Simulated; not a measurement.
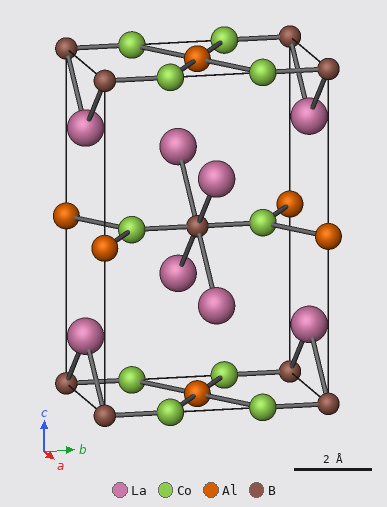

Crystal structure, ball-and-stick style, seen slightly off an axis. The frame is the conventional unit cell; atoms at its boundary are shown with their periodic copies. Cell: a = 4.15 Å, b = 6.06 Å, c = 9.01 Å, α = 90.00°, β = 90.00°, γ = 90.00°.

Note that this is a generated cell, made by putting these elements into a known structure type (the compound may or may not exist in this form), and that it hasn't been relaxed. The program was used for an electronic-structure calculation on it.

Question: In words:

Answer: Formula: La₂AlCo₂B. Its lattice is body-centred orthorhombic, its space group Immm (No. 71). The cell comprises 2 formula units: 4 La, 2 Al, 4 Co, 2 B. La bonds to two B in a bent arrangement at about 2.7 Å. Each Co has two Al and one B in a distorted trigonal planar arrangement (about 2.4 Å to Al, 1.8 Å to B). Al is coordinated by four Co at about 2.4 Å. B bonds to four La and two Co in a distorted octahedral arrangement (about 2.7 Å to La, 1.8 Å to Co). Not all metal-metal contacts are counted. The bonds build La2AlCo2B layers parallel to (001).

All computed values are from the program, DFT, PAW plane waves, PBE, spin-orbit. Settings: plane-wave cutoff 420 eV, k-points about 0.31 Å⁻¹ apart, Fermi-Dirac smearing of 0.1 eV, no moments seeded, so the run stays non-magnetic, spinor wavefunctions.

Question: Classify it as metallic or gapped, with the value.

Answer: A metal: bands cross the Fermi level.

Question: How charged are the atoms, by the Bader scheme?

Answer: La +1.28 e; Al +0.82 e; Co -1.37 e; B -0.63 e.

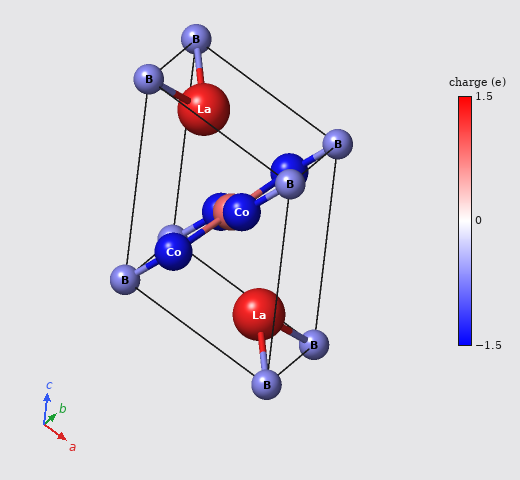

The atoms coloured by those charges. The run's cell of 6 atoms is drawn, so axes and origin can differ from the first picture.

Question: Is this the optimised geometry for these settings?

Answer: No. The largest force is 1.24 eV/Å, on Co. The pressure is 6.0 GPa, so the cell would expand. The stress isn't hydrostatic: its largest component is 9.4 GPa.

Time and hardware: the run behind this (6 atoms in its input) needed 63 s (wall time) on 2 threads (processor not recorded). The program was a development build.
